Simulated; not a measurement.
# C2H6F2Ti: what the fields show

Input file:

```
crystal:
  periodic: [false, false, false]
  atoms:
    - {symbol: C, position_ang: [-1.578840, 0.442831, 0.294512]}
    - {symbol: Ti, position_ang: [0.111044, 0.172791, -0.829590]}
    - {symbol: C, position_ang: [1.496255, -0.612886, 0.457342]}
    - {symbol: F, position_ang: [-0.230126, -1.013881, -2.079060]}
    - {symbol: F, position_ang: [0.678999, 1.742968, -1.375308]}
    - {symbol: H, position_ang: [-1.904292, -0.518351, 0.704515]}
    - {symbol: H, position_ang: [-1.368283, 1.137778, 1.113395]}
    - {symbol: H, position_ang: [-2.377752, 0.855412, -0.329829]}
    - {symbol: H, position_ang: [2.434011, -0.799510, -0.075646]}
    - {symbol: H, position_ang: [1.122690, -1.556601, 0.866929]}
    - {symbol: H, position_ang: [1.681595, 0.092549, 1.273340]}
basis:
  gaussian: {orbitals: def2-TZVPP}
hamiltonian: {xc: pbe0, dispersion: d4}
output: {orbitals: {seedname: orbitals}}
```

Run with:

```sh
dft run in.yaml --threads 4 --pin off --events-out ev --progress --plain --max-ram 10444MiB
```

Geometry: PBE0-D4/def2-TZVP.

These are results of RKS PBE0-D4/def2-TZVPP, not measurements.

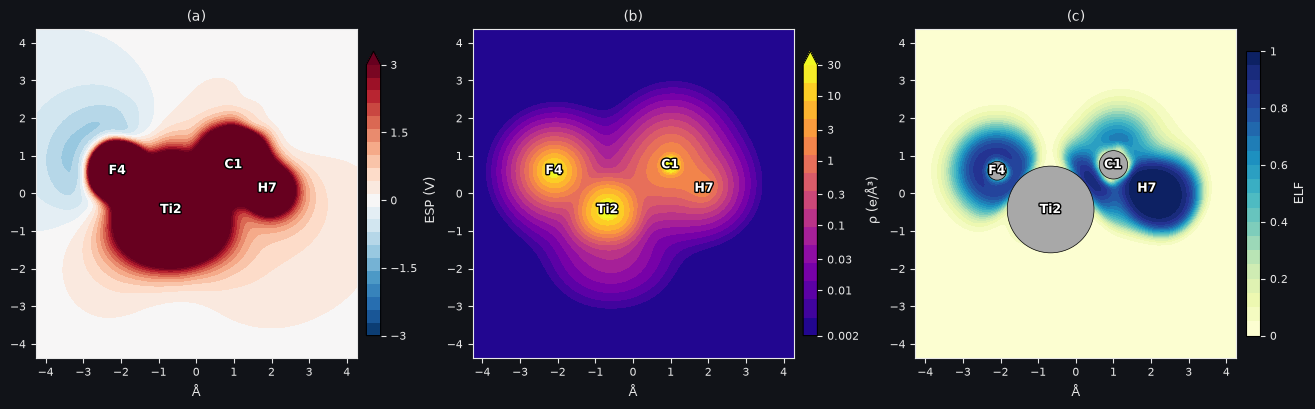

Figure 1. (a) electrostatic potential; (b) total electron density; (c) ELF on the plane of atoms Ti2, C1 and H7. Grey discs cover the atomic cores in the ELF map.

Question: What does the map show?

Answer: Atoms in the plane: C, Ti, F and H. Ti–F (1.76 Å): the density is about 1.1 e/Å³ at the midpoint; the ELF peaks at about 0.85 in the valence shell of F, 0.5 Å from its nucleus, and drops to about 0.20 between the two atoms. C–Ti (2.05 Å): ρ is about 0.82 e/Å³ halfway; the ELF peaks at about 0.95 in the valence shell of C, 0.7 Å from its nucleus, and is about 0.60 at the midpoint. C–H (1.09 Å): the density is about 1.9 e/Å³ at the midpoint; the ELF climbs to about 1 towards the hydrogen, as it does in any bond to H; an ordinary covalent bond to hydrogen. In this plane, outside the dense part of the molecule, the potential is most negative (−1.1 V) near F4.

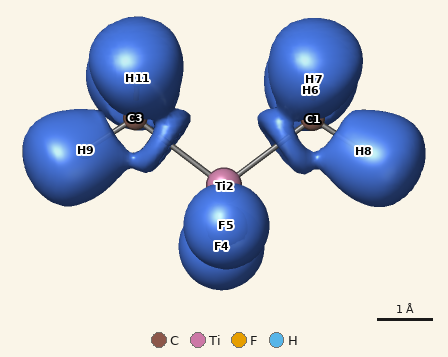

Figure 2. Isosurface of the electron localisation function at 0.75 (blue), seen at a tilt. Core shells and regions of very low density are left out.

Question: Describe the localisation domains.

Answer: The surface consists of two regions wrapped around F (the valence shell of each) and two joined regions spread over several atoms (C, H), in which their bonds and any lone pairs are merged.

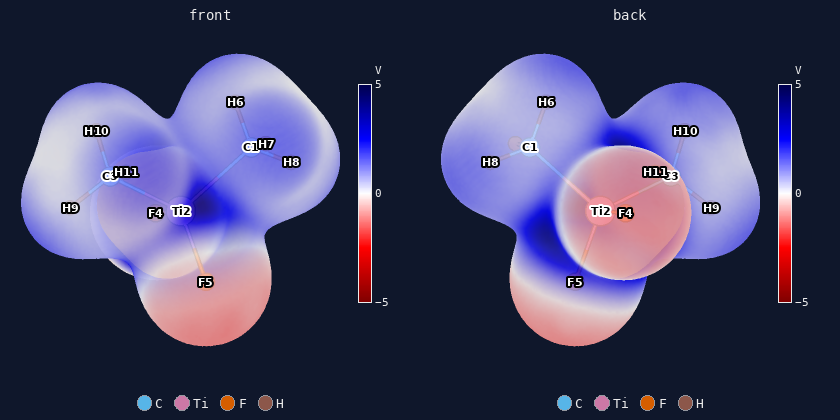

Figure 3. The electrostatic potential painted on the density surface at 0.004 e/bohr³, seen from the front and from behind; the colour scale runs from red (negative) to blue (positive).

Question: Describe the electrostatic potential map.

Answer: The most negative region (about −1.1 V) lies over F4 and F5, the most positive (about +3.9 V) over Ti2.

Run time: a run of the PBE0-D4/def2-TZVPP single point behind this (11 atoms in its input) took 4.3 s of wall time on 4 threads of Arm Neoverse V1. The host was shared with other jobs. The program was a development build.
